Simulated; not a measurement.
# 1 ML Ni on Pt(111), fcc site, 2 substrate layers: parallel and opposed starts

Does 1 ML Ni on Pt(111), fcc site, 2 substrate layers prefer parallel or opposed moments?

Main program and level: unnamed code; PBE; plane-wave spin-polarised DFT, collinear, PAW, self-consistent single point; PAW set soft_1.

### Step 1. The structure

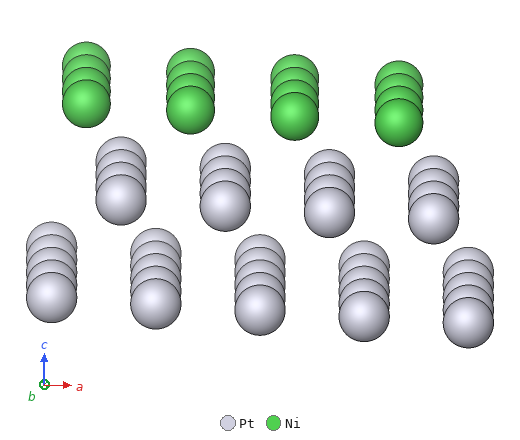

Start, viewed nearly edge on; platinum light grey, nickel green. 4×4×1 cells are drawn. Some periodic images of atoms are drawn too.

The cell holds 3 atoms: 2 Pt and 1 Ni. Its edges and angles: a = 2.773 Å, b = 2.773 Å, c = 18.346 Å, α = 90.0°, β = 90.0°, γ = 120.0°. pseudomorphic film on a typed substrate lattice, hard-sphere layer spacings, unrelaxed, 14 A of vacuum. Vacuum lies along c.

### Step 2. Run 1 (ferro +)

A self-consistent run from these starting moments shows which magnetic state they lead to.

All moments start parallel, the simplest order.

Input file input.yaml:

```yaml
crystal:
  lattice:
    - [2.773131, 0.0, 0.0]
    - [-1.386566, 2.401602, 0.0]
    - [0.0, 0.0, 18.346421]
  atoms:
    - { symbol: Pt, position: [0.0, 0.0, 0.381546] }
    - { symbol: Pt, position: [0.666667, 0.333333, 0.504962] }
    - { symbol: Ni, position: [0.333333, 0.666667, 0.618454], spin: 1.0 }
magnetization:
  spin_polarized: true
kpoints:
  mp_grid: { grid: [16, 16, 1] }
hamiltonian:
  xc: pbe
  pseudopotentials: { kind: paw, paw: { folder: soft_1 } }
scf:
  occupations: { method: fermi_dirac, width: 0.1 }
  lower_state_search: "off"
checkpoint:
  write: ground.run
  compress: false
  write_wavefunctions: false
  write_every: 100000
```

Command:

```sh
dft run input.yaml --threads 4 --pin off --max-ram 8192MiB --backend cpu --events-out ev --progress --plain --runs-dir out
```

Numbers of over 12 decimals in the logs are rounded to 6 here.

Log:

```text
Warning: the atoms were moved onto the symmetric positions of the space group found under crystal.symmetry.tolerance 1.0e-5 (fractional; no operation is sought that the atoms, as they stand in a round, miss by more than twice it, and no atom is moved by as much as it), and the run uses the moved positions. Before a round's move an operation carried an atom to 2.77e-6 Å from where it should land, the largest such dist [...]
Engine: dft, aarch64-unknown-linux-gnu
Pseudopotentials: kind: paw
Pseudopotential: Pt, paw, valence charge 18, recommended cutoff 420 eV (normal), soft_1/Pt.paw
Pseudopotential: Ni, paw, valence charge 18, recommended cutoff 420 eV (normal), soft_1/Ni.paw
Functional definition: PBE
  parameter kappa = 0.804
  parameter beta = 0.066725
  exchange = pbe_x(kappa = kappa, mu = beta*pi^2/3)
  correlation = pbe_c(beta = beta)
Crystal: 3 atoms, lattice volume = 122.186 Å³
Basis set: ecut = 420 eV, 2413 PW (Γ)
Bands: 33, of which v1, the nominal top of the filled ones, is band 27 counted from 1 (26 counted from 0)
Symmetry: 6 space group operations
Space group: P3m1 (ITA 156), of the structure as read, at distance tolerance 5.0e-5 Å
Magnetic group: BNS 156.49 (UNI 1279), of the structure as read, at distance tolerance 5.0e-5 Å
k-points: 30 of 256 (time reversal used)
Non-local potential: Pt, projectors of the file, l = 0: 3, l = 1: 2, l = 2: 2, l = 3: 1
Non-local potential: Ni, projectors of the file, l = 0: 3, l = 1: 2, l = 2: 3, l = 3: 1
PAW form: soft (Blöchl's): semilocal exchange-correlation on the pseudo side does not see the compensation charge
PAW one-centre angular grid: Pt, 590 points (default); XC on 64 Gauss nodes
PAW one-centre angular grid: Ni, 590 points (default); XC on 64 Gauss nodes
Initial density: superposition of atomic densities (neutral atoms: chi_scale 0, normalization atom)
Starting moments: Σ|m| = 1 μB on 1 of 3 sites
Initial wavefunctions: pseudopotential atomic-orbital guess
Functional: x = pbe(κ = 0.804, μ = 0.219515), c = pbe(β = 0.066725)
SCF iter   1: F=—  HF=-30892.481205 eV  |F-HF|=—  |Δ(HF+E_count)|=         —  Δρ=1.18e-1 (↑5.19e-2 ↓1.18e-1)  dr2=8.52e1  dr2_m=1.68e0  M=0.082 μB ∫|m|=0.110 μB  β_m=0.30  ethr=3.10e-3  ⟨swp⟩=7.8  Hψ=9096  notcnv=0
preconditioner: auto → LDOS  [metal: Δε(μ)=0.016 eV  Ē_g=7.430 eV  σ=0.100 eV  W_gap=0.04  n_scr=12 (ndim 8)  ℏωp=18.4 eV  f_vac=0.573  D(μ)=4.11/eV (n_scr^D=14)]
spin=Collinear: LDOS preconditioning applied to the charge; magnetization (m = ρ↑ − ρ↓) channel mixes plain (no charge-response kernel on spin).
SCF iter   2: F=—  HF=-30888.682993 eV  |F-HF|=—  |Δ(HF+E_count)|=    3.80e0  Δρ=5.53e-2 (↑3.63e-2 ↓5.53e-2)  dr2=6.32e0  dr2_m=1.16e-1  M=1.020 μB ∫|m|=1.049 μB  β_m=1.00  ethr=3.10e-3  ⟨swp⟩=3.1  Hψ=5073  notcnv=0  defer=11
SCF iter   3: F=—  HF=-30887.913535 eV  |F-HF|=—  |Δ(HF+E_count)|=   7.69e-1  Δρ=5.46e-2 (↑1.42e-2 ↓5.46e-2)  dr2=1.30e1  dr2_m=6.78e-1  M=0.473 μB ∫|m|=0.554 μB  β_m=0.30  ethr=3.10e-3  ⟨swp⟩=2.2  Hψ=4440  notcnv=0  defer=11
SCF iter   4: F=—  HF=-30888.335421 eV  |F-HF|=—  |Δ(HF+E_count)|=   4.22e-1  Δρ=9.95e-2 (↑2.93e-2 ↓9.95e-2)  dr2=4.21e1  dr2_m=1.57e0  M=1.726 μB ∫|m|=1.766 μB  β_m=1.00  ethr=3.10e-3  ⟨swp⟩=2.8  Hψ=2937  notcnv=0  defer=11
SCF iter   5: F=—  HF=-30887.396904 eV  |F-HF|=—  |Δ(HF+E_count)|=   9.39e-1  Δρ=2.96e-2 (↑2.96e-2 ↓4.51e-3)  dr2=2.59e0  dr2_m=2.66e-1  M=1.472 μB ∫|m|=1.546 μB  β_m=0.30  ethr=3.10e-3  ⟨swp⟩=2.0  Hψ=2734  notcnv=0  defer=12
SCF iter   6: F=—  HF=-30887.582227 eV  |F-HF|=—  |Δ(HF+E_count)|=   1.85e-1  Δρ=2.55e-2 (↑2.55e-2 ↓1.53e-2)  dr2=4.60e0  dr2_m=3.50e-2  M=1.600 μB ∫|m|=1.684 μB  β_m=1.00  ethr=3.10e-3  ⟨swp⟩=1.2  Hψ=2039  notcnv=0  defer=12
SCF iter   7: F=—  HF=-30887.636695 eV  |F-HF|=—  |Δ(HF+E_count)|=   5.45e-2  Δρ=2.54e-2 (↑1.32e-2 ↓2.54e-2)  dr2=5.36e-1  dr2_m=4.13e-1  M=1.217 μB ∫|m|=1.334 μB  β_m=0.30  ethr=3.10e-3  ⟨swp⟩=2.0  Hψ=2209  notcnv=0  defer=12
SCF iter   8: F=—  HF=-30887.658902 eV  |F-HF|=—  |Δ(HF+E_count)|=   2.22e-2  Δρ=1.75e-2 (↑8.13e-3 ↓1.75e-2)  dr2=2.58e-1  dr2_m=1.82e-1  M=1.239 μB ∫|m|=1.358 μB  β_m=0.30  ethr=9.92e-4  ⟨swp⟩=1.7  Hψ=2716  notcnv=0  defer=12
SCF iter   9: F=—  HF=-30887.667769 eV  |F-HF|=—  |Δ(HF+E_count)|=   8.87e-3  Δρ=6.21e-3 (↑6.21e-3 ↓1.56e-3)  dr2=8.50e-2  dr2_m=1.60e-2  M=1.359 μB ∫|m|=1.475 μB  β_m=1.00  ethr=4.78e-4  ⟨swp⟩=2.0  Hψ=2525  notcnv=0  defer=12
SCF iter  10: F=—  HF=-30887.676943 eV  |F-HF|=—  |Δ(HF+E_count)|=   9.17e-3  Δρ=2.93e-3 (↑1.95e-3 ↓2.93e-3)  dr2=2.71e-3  dr2_m=6.62e-3  M=1.325 μB ∫|m|=1.451 μB  β_m=0.30  ethr=1.57e-4  ⟨swp⟩=1.8  Hψ=2374  notcnv=0  defer=12
[...]
Mixer restart at iter 13: flushing history
spin-set hold released at iteration 13 (site moments contracting): the magnetisation degrees of freedom join the quasi-Newton model from the next iteration; the mixer history was flushed
SCF iter  14: F=—  HF=-30887.678956 eV  |F-HF|=—  |Δ(HF+E_count)|=   1.56e-4  Δρ=5.25e-4 (↑3.38e-4 ↓5.25e-4)  dr2=1.01e-4  dr2_m=2.07e-4  M=1.346 μB ∫|m|=1.478 μB  β_m=0.65  ethr=8.60e-9  ⟨swp⟩=2.0  Hψ=3617  notcnv=0  defer=13
SCF iter  15: F=—  HF=-30887.679160 eV  |F-HF|=—  |Δ(HF+E_count)|=   2.05e-4  Δρ=4.65e-4 (↑1.11e-4 ↓4.65e-4)  dr2=4.29e-4  dr2_m=9.00e-5  M=1.349 μB ∫|m|=1.481 μB  β_m=0.82  ethr=8.60e-9  ⟨swp⟩=3.0  Hψ=3935  notcnv=0  defer=13
SCF iter  16: F=—  HF=-30887.679210 eV  |F-HF|=—  |Δ(HF+E_count)|=   4.96e-5  Δρ=1.38e-4 (↑1.32e-4 ↓1.38e-4)  dr2=2.83e-5  dr2_m=1.21e-5  M=1.355 μB ∫|m|=1.488 μB  β_m=0.79  ethr=8.60e-9  ⟨swp⟩=3.0  Hψ=4442  notcnv=0  defer=13
SCF iter  17: F=—  HF=-30887.679230 eV  |F-HF|=—  |Δ(HF+E_count)|=   2.06e-5  Δρ=2.01e-4 (↑5.00e-5 ↓2.01e-4)  dr2=3.53e-5  dr2_m=1.21e-5  M=1.358 μB ∫|m|=1.490 μB  β_m=0.74  ethr=8.60e-9  ⟨swp⟩=3.0  Hψ=4336  notcnv=0  defer=13
SCF iter  18: F=—  HF=-30887.679230 eV  |F-HF|=—  |Δ(HF+E_count)|=   9.25e-7  Δρ=7.45e-5 (↑7.45e-5 ↓4.73e-5)  dr2=6.23e-6  dr2_m=2.91e-6  M=1.358 μB ∫|m|=1.490 μB  β_m=0.87  ethr=8.60e-9  ⟨swp⟩=3.0  Hψ=4136  notcnv=0  defer=13
SCF iter  19: F=—  HF=-30887.679233 eV  |F-HF|=—  |Δ(HF+E_count)|=   3.78e-6  Δρ=1.46e-4 (↑3.38e-5 ↓1.46e-4)  dr2=3.58e-5  dr2_m=4.93e-6  M=1.360 μB ∫|m|=1.493 μB  β_m=0.81  ethr=8.60e-9  ⟨swp⟩=2.1  Hψ=3661  notcnv=0  defer=13  recentre
SCF iter  20: F=—  HF=-30887.679233 eV  |F-HF|=—  |Δ(HF+E_count)|=   8.26e-7  Δρ=1.15e-5 (↑9.10e-6 ↓1.15e-5)  dr2=2.20e-7  dr2_m=8.18e-8  M=1.360 μB ∫|m|=1.493 μB  β_m=0.87  ethr=8.60e-9  ⟨swp⟩=2.2  Hψ=3357  notcnv=0  defer=13
SCF iter  21: F=—  HF=-30887.679233 eV  |F-HF|=—  |Δ(HF+E_count)|=   2.35e-7  Δρ=1.38e-5 (↑5.14e-6 ↓1.38e-5)  dr2=5.47e-7  dr2_m=3.36e-8  M=1.361 μB ∫|m|=1.494 μB  β_m=0.87  ethr=1.85e-10  ⟨swp⟩=4.0  Hψ=5626  notcnv=0
SCF iter  22: F=-30887.679233 eV  HF=-30887.679233 eV  |F-HF|=8.36e-9  |Δ(HF+E_count)|=   4.63e-8  Δρ=2.51e-6 (↑1.27e-6 ↓2.51e-6)  dr2=1.12e-8  dr2_m=3.26e-9  M=1.361 μB ∫|m|=1.494 μB  ethr=1.85e-10  ⟨swp⟩=1.4  Hψ=5180  notcnv=0
SCF 1 converged in 22 iterations: F = -30887.679233 eV  dr2 = 1.12e-8
  greatest PAW one-centre occupation: 1.001 electrons in one spin orbital (limit 2), on the Ni atom at site 2 (counted from 0), in its partial waves of l = 1
SCF converged after 22 iterations
Magnetization: 1.3607 μB (27.6804 up, 26.3196 down)
Absolute magnetization: 1.4943 μB (∫|ρ↑−ρ↓|, with the PAW one-centre terms)
Spin contamination: 0.0559 ħ² per cell (⟨S²⟩ above its minimum at these occupations)
Per-site moments (μB) at R_I (Å): [(0.186955, 1.143913), (0.312905, 1.083459), (0.898749, 1.083459)]
Free energy (F): -30887.679233 eV
Harris-Foulkes:  -30887.679233 eV  (|F-HF|=8.36e-9)
Internal energy: -30887.494433 eV  (E = F + TS)
E sigma→0 (E₀):  -30887.586833 eV
Entropy (-TS):   -0.184800 eV (-61.600 meV/atom)
Fermi energy:    3.895807 eV
--- Per-component energies (eV) ---
  E_band       = -1478.409048
  E_kinetic    = 1527.431369
  E_local      = -58512.611369  (includes V_loc(G=0)·N_el)
  E_nonlocal   = 293.556303
  E_hartree    = 28567.869617
  E_xc         = -573.473604
  E_vxc        = -682.770085  (∫ρ·V_xc dr)
  E_paw        = -20627.617295  (= ΣΔE_a)
  E_vpaw       = -1239.765207  (= ΣTr[D̂ρ^β])
  E_aug_tail   = 0.003148  (compensation charges beyond the density's cutoff)
  E_ewald      = 18437.347398
  E_smearing   = -0.184800  (= −TS)
  E_closure    = -0.000000  (closes the sum)
  Σ components = -30887.679233   (vs F -30887.679233, Δ=0.00e0)
```

It took 13 s on 4 threads of Arm Neoverse V1, shared host; peak memory 0.47 GiB.

Reading the cycles: dr2 is the Hartree energy of the density residual (eV), the measure of convergence; HF is the Harris–Foulkes estimate of the energy, which meets the free energy F at convergence.

Site moment by atom:

```
atom  site moment (μB)
 Pt1             0.187
 Pt2             0.313
 Ni3             0.899
```

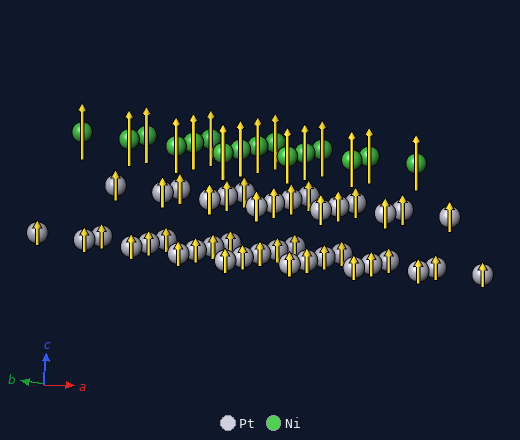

Site moment as arrows, the longest 0.899 μB. Up and down stand for the sign. Arrows give size and sign along the axis of quantisation, drawn up and down the page. Each arrow also spans its atom, so small moments look longer than they are. 4×4×1 cells are drawn. Some periodic images of atoms are drawn too.

The run ends ferromagnetic, with moments up to 0.899 μB.

### Step 3. Run 2 (antiferro q=(0,1/2,0) +−)

Wavevectors q are in fractions of the reciprocal vectors of the first cell as typed.

Now an order with opposed moments, at the same cutoff and smearing.

The cell is doubled to 6 atoms to hold this order.

input.yaml, the sections that differ from step 2:

```yaml
crystal:
  lattice:
    - [2.773131, 0.0, 0.0]
    - [-2.773132, 4.803204, 0.0]
    - [0.0, 0.0, 18.346421]
  atoms:
    - { symbol: Pt, position: [0.0, 0.0, 0.381546] }
    - { symbol: Pt, position: [0.0, 0.5, 0.381546] }
    - { symbol: Pt, position: [0.666667, 0.1666665, 0.504962] }
    - { symbol: Pt, position: [0.666667, 0.6666665, 0.504962] }
    - { symbol: Ni, position: [0.333333, 0.3333335, 0.618454], spin: 1.0 }
    - { symbol: Ni, position: [0.333333, 0.8333335, 0.618454], spin: -1.0 }
kpoints:
  mp_grid: { grid: [16, 8, 1] }
# magnetization, hamiltonian, scf, checkpoint: as in step 2
```

Log:

```text
[...]
Crystal: 6 atoms, lattice volume = 244.373 Å³
Basis set: ecut = 420 eV, 4805 PW (Γ)
Bands: 66, of which v1, the nominal top of the filled ones, is band 54 counted from 1 (53 counted from 0)
Symmetry: 2 space group operations
[...]
k-points: 41 of 128 (time reversal used)
[...]
Starting moments: Σ|m| = 2 μB on 2 of 6 sites
Starting magnetic order: antiferromagnet; a translation exchanges its spin sublattices: spin-degenerate at every k-point
[...]
SCF iter   1: F=—  HF=-61784.967746 eV  |F-HF|=—  |Δ(HF+E_count)|=         —  Δρ=9.07e-2 (↑9.07e-2 ↓9.07e-2)  dr2=1.70e2  dr2_m=3.30e0  M=0.000 μB ∫|m|=0.205 μB  β_m=0.30  ethr=3.10e-3  ⟨swp⟩=8.1  Hψ=11650  notcnv=0  defer=26
[...]
SCF iter  21: F=-61775.248177 eV  HF=-61775.248177 eV  |F-HF|=2.01e-8  |Δ(HF+E_count)|=  4.22e-10  Δρ=1.46e-6 (↑1.46e-6 ↓1.46e-6)  dr2=2.60e-8  dr2_m=3.16e-9  M=0.000 μB ∫|m|=1.427 μB  ethr=9.26e-11  ⟨swp⟩=1.9  Hψ=6886  notcnv=0
SCF 1 converged in 21 iterations: F = -61775.248177 eV  dr2 = 2.60e-8
[...]
SCF converged after 21 iterations
Magnetization: 0.0000 μB (54.0000 up, 54.0000 down)
Absolute magnetization: 1.4351 μB (∫|ρ↑−ρ↓|, with the PAW one-centre terms)
[...]
Per-site moments (μB) at R_I (Å): [(0.042039, 1.143913), (-0.042039, 1.143913), (0.034535, 1.083459), (-0.034535, 1.083459), (0.566297, 1.083459), (-0.566297, 1.083459)]
Free energy (F): -61775.248177 eV
[...]
Internal energy: -61774.799606 eV  (E = F + TS)
E sigma→0 (E₀):  -61775.023891 eV
Entropy (-TS):   -0.448571 eV (-74.762 meV/atom)
Fermi energy:    3.874985 eV
[...]
```

Run time: 25 s. Hardware: 4 threads; peak memory 1.1 GiB; 96 s of CPU time.

Site moment by atom:

```
atom  site moment (μB)
 Pt1             0.042
 Pt2            -0.042
 Pt3             0.035
 Pt4            -0.035
 Ni5             0.566
 Ni6            -0.566
```

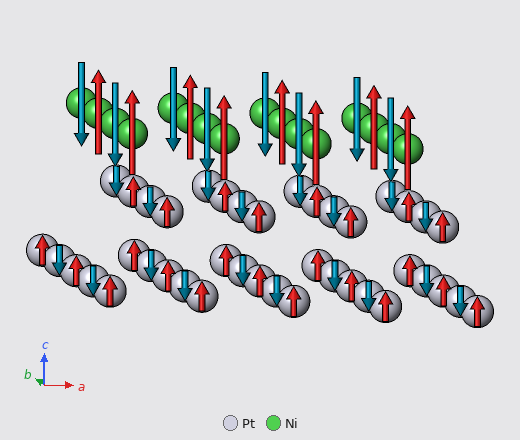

Site moment as arrows, the longest 0.566 μB. Up and down stand for the sign. Arrows give size and sign along the axis of quantisation, drawn up and down the page. Each arrow also spans its atom, so small moments look longer than they are. The two directions have two colours. 4×2×1 cells are drawn. Some periodic images of atoms are drawn too.

The run ends antiferromagnetic, with moments up to 0.566 μB, 18.4 meV an atom above the first run in free energy.

### Step 4. Ranking

Lowest of the starts tried; no proof of the ground state. Ranking, by row:

```
             typed order        final state  order kept  energy over the lowest (meV an atom)  energy (meV a magnetic atom)  largest moment (μB)  net moment (μB a cell)  atoms
                 ferro +      ferromagnetic         yes                                     0                             0                0.899                   1.361      3
antiferro q=(0,1/2,0) +-  antiferromagnetic         yes                                 18.38                         55.14                0.566                       0      6
```

### Step 5. Results

```json
{
  "lowest state found": "ferromagnetic (typed ferro +)",
  "largest site moment in that state": "0.899 μB",
  "net moment a cell in that state": "1.36 μB",
  "next state": "antiferromagnetic, 55.1 meV a magnetic atom higher"
}
```

Of the runs that finished, the ferromagnetic state from the start «ferro +» lies lowest, with moments up to 0.899 μB, 55 meV a magnetic atom below the next, an antiferromagnetic state. These are free energies at a smearing of 0.1 eV.

What this leaves open: Only free energies at a smearing of 0.1 eV are compared; with states at the Fermi level the differences shift at zero width. Only the starts of this study were tried; further patterns, canted and longer-period orders are not in the ranking. The self-consistent state leaves out spin–orbit coupling, though moments sit on 4d or 5d atoms. The program's own search for lower states was off in the run that this rests on.

[Logs and program files are shortened in this print: banners, set-up blocks, solver, clock and traceback lines can be left out without a mark of their own.]

[Logs are printed without paths, hosts, clocks, repeated set-up lines and the standing remarks that a program may print on its own settings, such as how far it seeks lower states.]

[Hosts, paths, dates, database ids (printed as entryN), source tags and the programs' standing remarks are cut or masked in the printed files.]

[Where a cell is said to come from a database of computed structures, the database is the Materials Project.]
